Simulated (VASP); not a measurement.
**InAs (F-43m) under a change of volume**

Strain engineering needs slopes: what does a change of volume do to the lattice and the band edges of InAs?

Method: PBEsol; plane waves and PAW (In_d, As), in the first sound run; inputs show where later runs differ, in VASP 6.6.1.

## 1. The starting structure

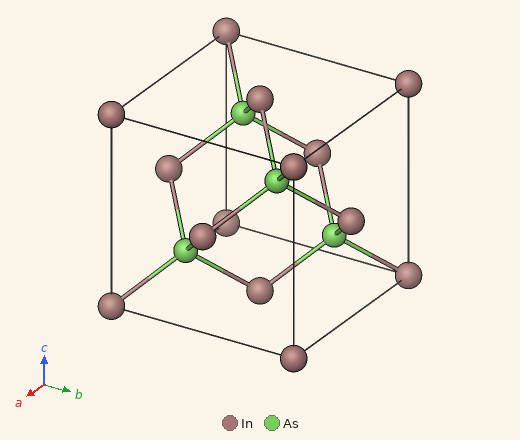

Start, viewed from a free direction; indium brown, arsenic green. This picture shows the conventional cell, with its axes. Bonds to atoms that aren't drawn are left out. Some periodic images of atoms are drawn too.

Structure file:

```cif
data_structure
_symmetry_space_group_name_H-M 'F-43m'
_symmetry_Int_Tables_number 216
_cell_length_a 6.0580
_cell_length_b 6.0580
_cell_length_c 6.0580
_cell_angle_alpha 90.000
_cell_angle_beta 90.000
_cell_angle_gamma 90.000
_cell_volume 222.32
loop_
_atom_site_label
_atom_site_type_symbol
_atom_site_symmetry_multiplicity
_atom_site_Wyckoff_symbol
_atom_site_fract_x
_atom_site_fract_y
_atom_site_fract_z
_atom_site_occupancy
In1 In 4 a 0.00000 0.00000 0.00000 1
As1 As 4 d 0.25000 0.25000 0.75000 1
```

## 2. Relax the crystal, PBEsol

The series starts from the cell that this level prefers, so that zero strain is near zero stress.

This step took 2 runs in a row; the last is shown.

Level: PBEsol; plane waves and PAW (In_d, As).

The input, INCAR:

```
SYSTEM = InAs
PREC = Accurate
ENCUT = 450
EDIFF = 1E-07
NELM = 120
ISMEAR = 0
SIGMA = 0.02
LREAL = .FALSE.
ALGO = Normal
GGA = PS
NBANDS = 15
LASPH = .TRUE.
LORBIT = 11
LWAVE = .FALSE.
LCHARG = .FALSE.
KPAR = 24
IBRION = 2
NSW = 40
ISIF = 3
EDIFFG = -0.005
POTIM = 0.4
```

The input, POSCAR:

```
InAs
1.0
    0.0000000000      3.0456045425      3.0456045425
    3.0456045425      0.0000000000      3.0456045425
    3.0456045425      3.0456045425      0.0000000000
In As
1 1
Direct
    0.0000000000      0.0000000000      0.0000000000
    0.2500000000      0.2500000000      0.2500000000
```

The input, KPOINTS:

```
Automatic mesh
0
Gamma
9 9 9
0 0 0
```

The projector-augmented-wave data sets are In_d and As (PBE family, release 64).

Launch:

```sh
$ mpirun -np 24 vasp_std
```

The log of the run:

```text
[banner, memory and clock lines left out]
running   24 mpi-ranks, on    1 nodes
[...]
|                                                                             |
|           W    W    AA    RRRRR   N    N  II  N    N   GGGG   !!!           |
|           W    W   A  A   R    R  NN   N  II  NN   N  G    G  !!!           |
|           W    W  A    A  R    R  N N  N  II  N N  N  G       !!!           |
|           W WW W  AAAAAA  RRRRR   N  N N  II  N  N N  G  GGG   !            |
|           WW  WW  A    A  R   R   N   NN  II  N   NN  G    G                |
|           W    W  A    A  R    R  N    N  II  N    N   GGGG   !!!           |
|                                                                             |
|     For optimal performance we recommend to set                             |
|       NCORE = 2 up to number-of-cores-per-socket                            |
|     NCORE specifies how many cores store one orbital (NPAR=cpu/NCORE).      |
|     This setting can greatly improve the performance of VASP for DFT.       |
[...]
|     You enforced a specific xc type in the INCAR file but a different       |
|     [... a line on the potential file left out ...]
|     I HOPE YOU KNOW WHAT YOU ARE DOING!                                     |
|                                                                             |

 LDA part: xc-table for (Slater+PW92), standard interpolation
 POSCAR, INCAR and KPOINTS ok, starting setup
[...]
entering main loop
       N       E                     dE             d eps       ncg     rms          rms(c)
DAV:   1     0.105999339080E+03    0.10600E+03   -0.77527E+03  1050   0.116E+03
DAV:   2    -0.172912698525E+01   -0.10773E+03   -0.10374E+03  1127   0.283E+02
DAV:   3    -0.860209019947E+01   -0.68730E+01   -0.68405E+01  1372   0.745E+01
DAV:   4    -0.877300027292E+01   -0.17091E+00   -0.17088E+00  1349   0.133E+01
[...]
DAV:  12    -0.848898196072E+01    0.26810E-08   -0.57608E-06  1183   0.252E-02    0.840E-03
DAV:  13    -0.848898207484E+01   -0.11412E-06   -0.11745E-06  1407   0.598E-03    0.393E-03
DAV:  14    -0.848898201892E+01    0.55915E-07   -0.64293E-08   967   0.256E-03
   1 F= -.84889820E+01 E0= -.84889609E+01  d E =-.848898E+01
[...]
reached required accuracy - stopping structural energy minimisation
```

Run time: 7 s. Hardware: 24 MPI ranks of Intel Xeon Platinum 8259CL at 2.50GHz (Skylake/Cascade Lake), shared host; peak memory 4.5 GiB.

Lines that name or quote the potential files are left out of all logs, and their timing lines are given in words.

OUTCAR, selected parts (step 2):

```text
  Total        0.0020639      0.0020639      0.0020639      0.0000000      0.0000000      0.0000000
  in kB        0.0585251      0.0585251      0.0585251      0.0000000      0.0000000      0.0000000
  external PRESSURE =       0.0585251 kB  Pullay stress =       0.0000000 kB

 POSITION                                       TOTAL-FORCE (eV/Angst)
 -----------------------------------------------------------------------------------
      0.00000      0.00000      0.00000        -0.000000      0.000000     -0.000000
      1.52280      1.52280      1.52280         0.000000     -0.000000      0.000000
 -----------------------------------------------------------------------------------
    total drift:                                0.000000      0.000000      0.000000

  FREE ENERGIE OF THE ION-ELECTRON SYSTEM (eV)
  ---------------------------------------------------
  free  energy   TOTEN  =        -8.4889820189 eV

  energy  without entropy=       -8.4889396973  energy(sigma->0) =       -8.48896086

 reached required accuracy - stopping structural energy minimisation

[... 3 further parts left out ...]
[key lines of the parts left out:]
E-fermi :   4.1613
```

Numbers from this step:

- energy(sigma→0) of the program: -8.4890 eV
- stress, compression positive: xx, yy, zz 0.01, 0.01, 0.01 GPa
- volume: 56.500 Å³
- ionic steps: 1

## 3. Relax at fixed volume, PBEsol

One member in full: the volume is scaled by 1.04, and the cell is held.

Level: PBEsol; plane waves and PAW (In_d, As).

Changes to INCAR since step 2:

```diff
@@ -15,7 +15,8 @@
 LCHARG = .FALSE.
-KPAR = 24
+KPAR = 6
 IBRION = 2
 NSW = 40
-ISIF = 3
-EDIFFG = -0.005
+ISIF = 2
+EDIFFG = -0.004
 POTIM = 0.4
+MAXMIX = 40
```

The input, POSCAR:

```
InAs
1.0
    0.0000000000      3.0856828826      3.0856828826
    3.0856828826      0.0000000000      3.0856828826
    3.0856828826      3.0856828826      0.0000000000
In As
1 1
Direct
    0.0000000000      0.0000000000      0.0000000000
    0.2500000000      0.2500000000      0.2500000000
```

KPOINTS is that of step 2.

Launch:

```sh
$ mpirun -np 6 vasp_std
```

The log of the run:

```text
[banner, memory and clock lines left out]
running    6 mpi-ranks, on    1 nodes
[...]
[... a notice as in an earlier step ...]

 [... a notice as in an earlier step ...]

 LDA part: xc-table for (Slater+PW92), standard interpolation
 POSCAR, INCAR and KPOINTS ok, starting setup
[...]
entering main loop
       N       E                     dE             d eps       ncg     rms          rms(c)
DAV:   1     0.105899166523E+03    0.10590E+03   -0.75825E+03  1057   0.113E+03
DAV:   2    -0.168497648279E+01   -0.10758E+03   -0.10371E+03  1113   0.276E+02
DAV:   3    -0.857490307873E+01   -0.68899E+01   -0.68621E+01  1351   0.745E+01
DAV:   4    -0.874407500676E+01   -0.16917E+00   -0.16914E+00  1245   0.134E+01
[...]
DAV:  12    -0.847458749931E+01   -0.26666E-06   -0.44648E-06  1185   0.187E-02    0.869E-03
DAV:  13    -0.847458763061E+01   -0.13130E-06   -0.10053E-06  1372   0.572E-03    0.418E-03
DAV:  14    -0.847458763835E+01   -0.77357E-08   -0.56544E-08   946   0.244E-03
   1 F= -.84745876E+01 E0= -.84745665E+01  d E =-.847459E+01
[...]
reached required accuracy - stopping structural energy minimisation
```

Elapsed: 11 s, on 6 MPI ranks; peak memory 1 GiB; 55 s of CPU time.

Parts of OUTCAR (step 3):

```text
  Total       -0.7285300     -0.7285300     -0.7285300      0.0000000     -0.0000000     -0.0000000
  in kB      -19.8643393    -19.8643393    -19.8643393      0.0000000     -0.0000000     -0.0000000
  external PRESSURE =     -19.8643393 kB  Pullay stress =       0.0000000 kB

 POSITION                                       TOTAL-FORCE (eV/Angst)
 -----------------------------------------------------------------------------------
      0.00000      0.00000      0.00000         0.000000      0.000000      0.000000
      1.54284      1.54284      1.54284        -0.000000     -0.000000     -0.000000
 -----------------------------------------------------------------------------------
    total drift:                                0.000000      0.000000      0.000000

  FREE ENERGIE OF THE ION-ELECTRON SYSTEM (eV)
  ---------------------------------------------------
  free  energy   TOTEN  =        -8.4745876384 eV

  energy  without entropy=       -8.4745453167  energy(sigma->0) =       -8.47456648

[... 2 parts as in an earlier step ...]

[... 2 further parts left out ...]
[key lines of the parts left out:]
E-fermi :   3.7835
```

Read from the output:

* energy(sigma→0) of the program: -8.4746 eV
* stress, compression positive: xx, yy, zz -1.99, -1.99, -1.99 GPa
* ionic steps: 1

## 4. Band edges, HSE06 with spin-orbit coupling

Short lines in KPOINTS_OPT sample the zone centre along and across the axis, for masses, and the other valleys.

Level: HSE06, spin-orbit coupling; plane waves and PAW (In_d, As).

The input, INCAR:

```
SYSTEM = InAs
PREC = Accurate
ENCUT = 450
EDIFF = 1E-06
NELM = 100
ISMEAR = 0
SIGMA = 0.02
LREAL = .FALSE.
ALGO = Normal
LHFCALC = .TRUE.
AEXX = 0.25
GGA = PE
HFSCREEN = 0.2
LASPH = .TRUE.
LNONCOLLINEAR = .TRUE.
MAGMOM = 0 0 0 0 0 0
NBANDS = 28
GGA_COMPAT = .FALSE.
LSORBIT = .TRUE.
PRECFOCK = Fast
LWAVE = .FALSE.
LCHARG = .FALSE.
KPAR = 6
```

POSCAR is that of step 3.

The input, KPOINTS:

```
Automatic mesh
0
Gamma
4 4 4
0 0 0
```

The input, KPOINTS_OPT:

```
Line mode
6
Line-mode
Reciprocal
  0.00000000   0.00000000   0.00000000
  0.02455508   0.02455508   0.00000000

  0.00000000   0.00000000   0.00000000
  0.00000000  -0.02455508  -0.02455508

  0.31000000   0.31000000   0.00000000
  0.50000000   0.50000000   0.00000000

  0.00000000   0.31000000   0.31000000
  0.00000000   0.50000000   0.50000000

  0.45000000   0.45000000   0.45000000
  0.50000000   0.50000000   0.50000000

  0.45000000   0.00000000   0.00000000
  0.50000000   0.00000000   0.00000000

  0.42500000   0.42500000   0.00000000
  0.42500000   0.44955508   0.02455508

  0.50000000   0.50000000   0.50000000
  0.48263693   0.51736307   0.50000000
```

Launch:

```sh
$ mpirun -np 6 vasp_ncl
```

The log of the run:

```text
[banner, memory and clock lines left out]
running    6 mpi-ranks, on    1 nodes
[...]
[... a notice as in an earlier step ...]

 LDA part: xc-table for (Slater+PW92), standard interpolation
 found WAVECAR, reading the header
 POSCAR, INCAR and KPOINTS ok, starting setup
[...]
reading WAVECAR
 the WAVECAR file was read successfully
 initial charge from wavefunction
 entering main loop
       N       E                     dE             d eps       ncg     rms          rms(c)
DAV:   1    -0.916758702692E+01   -0.91676E+01   -0.65193E-01   760   0.123E+01    0.353E+00
DAV:   2    -0.917659678613E+01   -0.90098E-02   -0.62144E-02   632   0.247E+00    0.334E+00
DAV:   3    -0.917622655258E+01    0.37023E-03   -0.60154E-03   772   0.967E-01    0.272E+00
DAV:   4    -0.917543030855E+01    0.79624E-03   -0.79686E-04   600   0.343E-01    0.170E+00
DAV:   5    -0.917523684720E+01    0.19346E-03   -0.27043E-04   624   0.170E-01    0.106E+00
DAV:   6    -0.917519215227E+01    0.44695E-04   -0.41643E-05   668   0.825E-02    0.653E-01
DAV:   7    -0.917517691679E+01    0.15235E-04   -0.95681E-06   604   0.405E-02    0.393E-01
DAV:   8    -0.917517358851E+01    0.33283E-05   -0.42139E-06   512   0.216E-02    0.236E-01
DAV:   9    -0.917517351642E+01    0.72085E-07   -0.19788E-06   528   0.124E-02
   1 F= -.91751735E+01 E0= -.91751734E+01  d E =-.181341E-06  mag=     0.0000     0.0000     0.0000
 Start KPOINTS_OPT (optional k-point list driver)
k-point batch [1-10\48]
       N       E                     dE             ncg
DAV:   1     0.603391969794E+03    0.56385E+03      560
DAV:   2    -0.101774181892E+04   -0.16211E+04      568
DAV:   3    -0.121167544814E+04   -0.19393E+03      708
DAV:   4    -0.122421578763E+04   -0.12540E+02      624
DAV:   5    -0.122466187298E+04   -0.44609E+00      784
DAV:   6    -0.122467026998E+04   -0.83970E-02      656
DAV:   7    -0.122467053566E+04   -0.26568E-03      816
DAV:   8    -0.122467054053E+04   -0.48758E-05      664
DAV:   9    -0.122467054064E+04   -0.10420E-06      360
[...]
k-point batch [41-48\48]
       N       E                     dE             ncg
DAV:   1     0.137823159221E+04   -0.33874E+04      448
DAV:   2     0.109528673622E+03   -0.12687E+04      448
DAV:   3    -0.388213390911E+02   -0.14835E+03      504
DAV:   4    -0.466045213219E+02   -0.77832E+01      536
DAV:   5    -0.469258418645E+02   -0.32132E+00      676
DAV:   6    -0.469313464641E+02   -0.55046E-02      564
DAV:   7    -0.469315000869E+02   -0.15362E-03      680
DAV:   8    -0.469315028645E+02   -0.27776E-05      544
DAV:   9    -0.469315029461E+02   -0.81578E-07      348
```

It took 19 min on 6 MPI ranks; peak memory 2.3 GiB.

Parts of OUTCAR (step 4):

```text
  LATTYP: Found a face centered cubic cell.
 ALAT       =     6.1713657652

 Subroutine GETGRP returns: Found 24 space group operations
 (whereof 24 operations were pure point group operations)

The static configuration has the point symmetry T_d .

 Found     10 irreducible k-points:

   k-points           NKPTS =     10   k-points in BZ     NKDIM =     64   number of bands    NBANDS=     28

   dimension x,y,z NGX =    30 NGY =   30 NGZ =   30
   dimension x,y,z NGXF=    60 NGYF=   60 NGZF=   60

   ENCUT  =  450.0 eV  33.07 Ry    5.75 a.u.   7.55  7.55  7.55*2*pi/ulx,y,z

   NELECT =      18.0000    total number of electrons

  exchange ACFDT corr.  =         0.00000000  see jH, gK, PRB 81, 115126

 E-fermi :   3.6961

 k-point     1 :       0.0000    0.0000    0.0000
  band No.  band energies     occupation
    ...
     14       3.2680      1.00000
     15       3.6387      0.99998
     16       3.6387      0.99998
     17       3.6387      0.99998
     18       3.6387      0.99998
     19       3.7512      0.00005
     20       3.7512      0.00005
     21       7.8678      0.00000
     22       7.8678      0.00000
     23       8.3061      0.00000
    ...

 k-point     2 :       0.2500    0.0000    0.0000
  band No.  band energies     occupation
    ...
     14      -0.2698      1.00000
     15       2.8286      1.00000
     16       2.8286      1.00000
     17       3.0800      1.00000
     18       3.0908      1.00000
     19       5.3193      0.00000
     20       5.3193      0.00000
     21       8.7444      0.00000
     22       8.7444      0.00000
     23       9.0032      0.00000
    ...

 POSITION                                       TOTAL-FORCE (eV/Angst)
 -----------------------------------------------------------------------------------
      0.00000      0.00000      0.00000         0.000000      0.000000      0.000000
      1.54284      1.54284      1.54284        -0.000000     -0.000000     -0.000000
 -----------------------------------------------------------------------------------
    total drift:                               -0.000001     -0.000005     -0.000001

  FREE ENERGIE OF THE ION-ELECTRON SYSTEM (eV)
  ---------------------------------------------------
  free  energy   TOTEN  =        -9.1751735164 eV

  energy  without entropy=       -9.1751733351  energy(sigma->0) =       -9.17517343

 Spin-Orbit-Coupling matrix elements
 Ion:    1  E_soc:     -0.0666070
 Ion:    2  E_soc:     -0.0240976

[... 1 part as in an earlier step ...]

[... 7 further parts left out ...]
```

Read from the output:

| Item | Value |
| --- | --- |
| energy(sigma→0) of the program | -9.1752 eV |

## 5. The whole series

Hybrid runs start from orbitals of a short PBEsol run, not shown.

The other members went through these steps as far as the tables show, with the same cutoff and, step by step, the same mesh; 20 runs are not shown. The session took 17 core hours (wall time by ranks) on a shared machine.

```tsv
volume over the relaxed volume	volume (Å³/atom)	pressure (GPa)	energy above the unstrained row (meV/atom)
0.940	26.555	3.998	20.085
0.960	27.120	2.514	8.618
0.980	27.685	1.189	2.100
1	28.250	0.006	0.000
1.020	28.815	-1.049	1.841
1.040	29.380	-1.986	7.197
1.060	29.945	-2.820	15.671
```

A cubic of the pressure in ln(V/V₀) through all rows has the slope −B at V₀: B = 56 GPa, and its curvature gives B′ = 4.8.

Band edges at HSE06 with spin-orbit coupling, counted from the valence-band top at Γ, spin-orbit pairs averaged, with one row partly withheld:

```tsv
volume over the relaxed volume	gap (eV)	conduction band at Γ (eV)	Δ or X valley along z (eV)	L valley along [111] (eV)	second valence level below the top (eV)	third valence level below the top (eV)
0.940	0.715	0.715	1.960	1.681	0.000	0.380
0.960	0.590	0.590	1.995	1.624	0.000	0.378
0.980	0.467	0.467	2.028	1.568	0.000	0.376
1	?	?	2.058	1.514	0.000	0.374
1.020	0.228	0.228	2.087	1.460	0.000	0.372
1.040	0.112	0.112	2.113	1.408	0.000	0.371
```

Conduction masses, in electron masses (the axis is [001]):

```tsv
volume over the relaxed volume	L [111] mass, longitudinal	L [111] mass, transverse along [1-10]
0.940	1.920	0.119
0.960	1.904	0.118
0.980	1.897	0.117
1	1.891	0.116
1.020	1.897	0.116
1.040	1.892	0.115
```

## 6. Fit and prediction

The quantity to fit is the conduction level at Γ above the mean of the three top valence levels at HSE06 with spin-orbit coupling: 0.841, 0.716, 0.592, 0.352, 0.236 eV in the rows shown.

Fitting a parabola to the 5 known rows (u: logarithm of the volume ratio) gives E = − 0.09087 u² − 5.993 u + 0.4710 in eV; the residuals are 8.8e-5 eV r.m.s.

At u = 0 this predicts 0.4710 eV.

## 7. The withheld row

The calculation gives 0.4709 eV, so the prediction is 0.0001 eV too high.

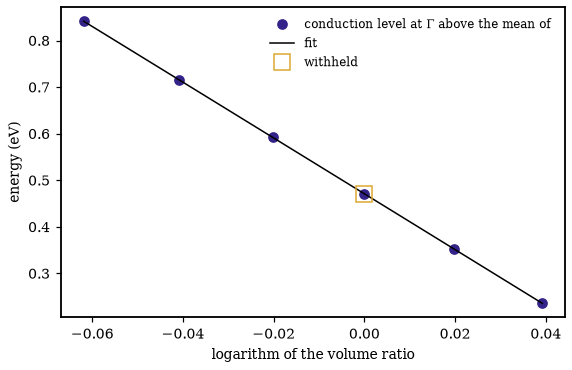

The rows, the fit and the withheld row.

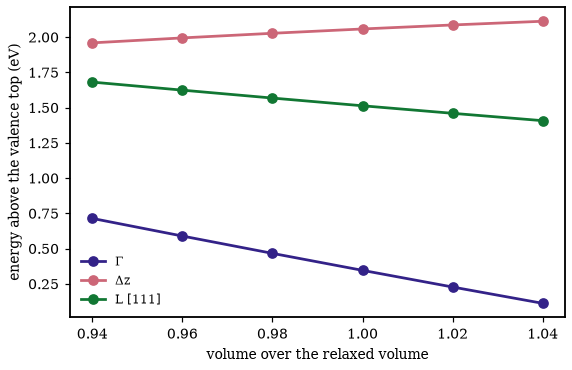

Conduction valleys at HSE06 with spin-orbit coupling.

## 8. Results

```json
{"bulk modulus": "56 GPa", "dE/d ln V of the conduction level at Γ above the mean of the three top valence levels, HSE06 with spin-orbit coupling": "-5.99 eV", "error of the predicted row": "0.1 meV"}
```

**Reading.** At HSE06 with spin-orbit coupling the lowest conduction valley is Γ throughout, and the gap runs between 0.11 and 0.71 eV. At HSE06 with spin-orbit coupling the gap falls under 0.05 eV in some or all rows, where bands may have changed order, so 1 row at and beyond those points is left out of its table. The gap at PBEsol is under 0.05 eV in some or all rows and is left out; the elastic columns come from such cells and can be uneven. Hole masses are left out throughout, since the top bands are degenerate or cross in many series; of conduction masses, those of the Γ, L and (for Si and Ge under (001) strain) Δ valleys are kept where they change by under an eighth between rows. HSE06 ran on a coarser mesh than the semilocal levels. Δ or X levels are the lowest on their line, refined by a parabola unless they lie at X; the gap is read from all points sampled and can differ from the lowest valley by some meV, or by tens of meV where strain moves the valence top off Γ. Temperature, zero-point motion and excitons are left out.

[Lines on the potential files, build, host, timing and source positions are cut from VASP's logs without a mark.]

[Logs are printed without paths, hosts, clocks, repeated set-up lines and the standing remarks that a program may print on its own settings, such as how far it seeks lower states.]

[Hosts, paths, dates, database ids (printed as entryN), source tags and the programs' standing remarks are cut or masked in the printed files.]

[In band tables of VASP the shares of atoms and orbitals are scaled to a sum of 1 inside the atoms' spheres.]
